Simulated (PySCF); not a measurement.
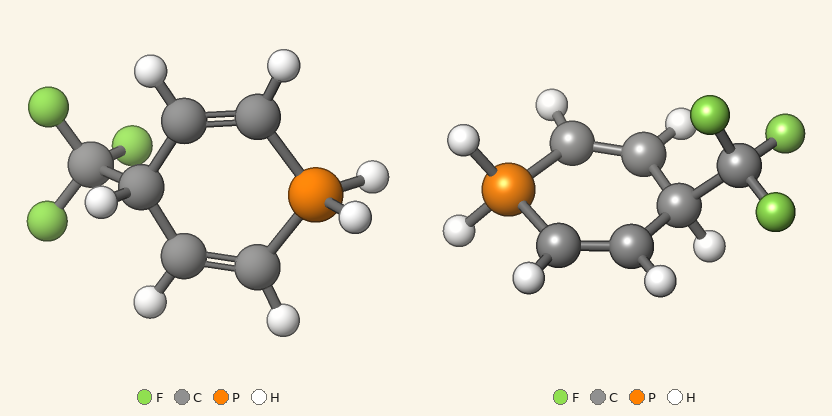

The same structure drawn twice, from different directions.

Charge +1, singlet. Computed geometry: PBE0-D3(BJ)/def2-SVP optimisation. No frequency run is at hand to confirm it as a minimum.

What does the picture show?

The species is C6H7F3P(+). SMILES: `FC(F)(F)C1C=C[PH2+]C=C1`. Independent rings (smallest set): 1 of 6 members. Among its groups: alkene, C–F bond. Coordination: 2 C tetrahedral; 4 C trigonal planar; 1 P tetrahedral.

The PBE0-D3(BJ)/def2-SVP geometry optimisation behind this (17 atoms in its input) took 4.4 min of wall time on one thread of Intel Xeon 6975P-C, with a peak memory of 0.84 GiB. The host was shared with other jobs, which can slow a run.
